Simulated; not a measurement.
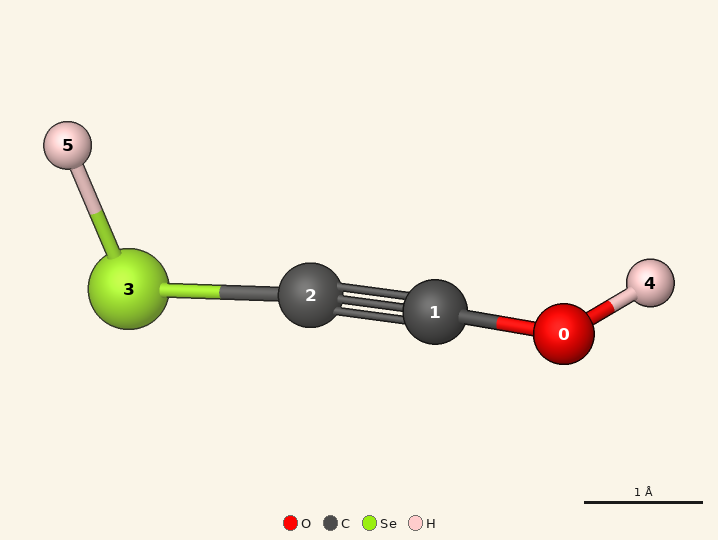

Starting geometry of the run. Atoms are numbered from 0, in the order of the input.

Input file:

```yaml
crystal:
  periodic: [false, false, false]
  atoms:
    - {symbol: O, position_ang: [1.908457, -0.721734, 0.407245]}
    - {symbol: C, position_ang: [0.685922, -0.394015, 0.114011]}
    - {symbol: C, position_ang: [-0.471346, -0.117456, -0.071671]}
    - {symbol: Se, position_ang: [-2.224953, 0.133641, -0.480608]}
    - {symbol: H, position_ang: [2.517977, -0.374620, -0.255829]}
    - {symbol: H, position_ang: [-2.373956, 1.410081, 0.240652]}
basis:
  gaussian: {orbitals: "6-31G*"}
hamiltonian: {xc: {name: revPBE}, dispersion: d3bjatm}
md: {timestep: 0.5 fs, n_steps: 50, ensemble: nvt_nose_hoover, temperature: 700, initial_velocities: maxwell_boltzmann, seed: 840}
```

Command:

```sh
dft run in.yaml --threads 2 --pin off --events-out ev --progress --plain --max-ram 4352MiB
```

What the program printed (its end):

```
mean field -69485.55328772 eV, -2553.5469843242 hartree, gradient 1.9e-5 eV, S^2 0.000000; 0 other end points of the search recorded, 0 dependent functions left out
the calculation of the forces begins
reference -69485.55332091 eV, -2553.5469855438 hartree; 28, 28 occupied and 56, 56 virtual orbitals, 917 factors
917 factors; their error is unknown
mean field -69485.55328772 eV, -2553.5469843242 hartree, gradient 2.1e-5 eV, S^2 0.000000; 1 other end points of the search recorded, 0 dependent functions left out
the calculation of the forces begins
reference -69485.55332091 eV, -2553.5469855438 hartree; 28, 28 occupied and 56, 56 virtual orbitals, 917 factors
md step    50: t =    25.00 fs  T =   271.3 K  F+E_penalty+E_count = -69485.82014350 eV  E_kin = 0.140265 eV  conserved = -69485.68320110 eV  (47 SCF iters)
Total energy: -69485.82017669 eV, -2553.5567923128 hartree
Atom 0 at     1.934609    -0.771876     0.468140 Å, force     1.017963    -0.188161     0.460115 eV/Å
Atom 1 at     0.794569    -0.249506     0.117857 Å, force    -4.439279     0.145333    -1.149997 eV/Å
Atom 2 at    -0.429548    -0.147491    -0.186750 Å, force     2.068204     0.069611     0.963939 eV/Å
Atom 3 at    -2.251083     0.135492    -0.478651 Å, force     0.696697    -0.544215    -0.535067 eV/Å
Atom 4 at     2.450160    -0.841506    -0.353123 Å, force     0.662341    -0.025069    -0.229093 eV/Å
Atom 5 at    -2.466771     1.163725     0.543507 Å, force    -0.005925     0.542500     0.490102 eV/Å
Dipole moment:     0.260882     0.050676    -0.142248 e Å
```

The calculation finished and met its thresholds.

Cost: the calculation behind this (6 atoms in its input) took 41 s of wall time on 2 threads of AMD EPYC 7B13. The host was shared, so the time is rough. The program was a development build.
